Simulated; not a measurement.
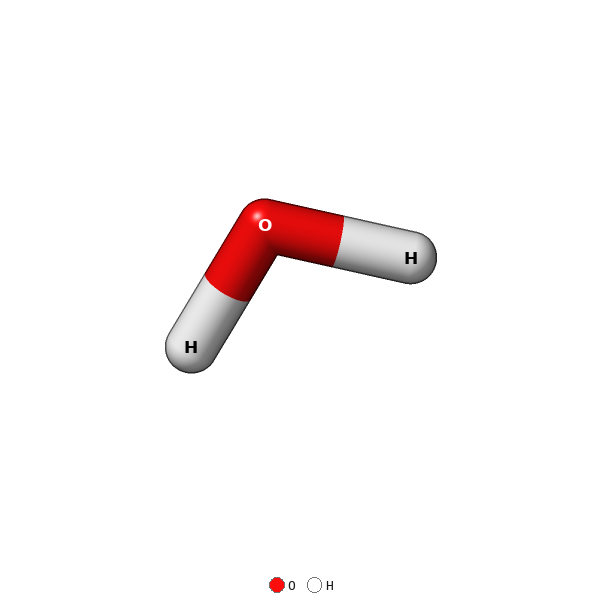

Computed geometry: PBE0-D4/def2-TZVP optimisation. Properties computed with RKS PBE0-D4/def2-TZVP.

Estimate the harmonic zero-point energy.

Answer. 56.4 kJ/mol.

Estimate the dipole moment.

Answer. 2.07 D.

Cost: the PBE0-D4/def2-TZVP vibrational analysis behind this (3 atoms in its input) took 0.5 s of wall time on 4 threads of Arm Neoverse V2. The host was shared, so the time is rough. The program was a development build.
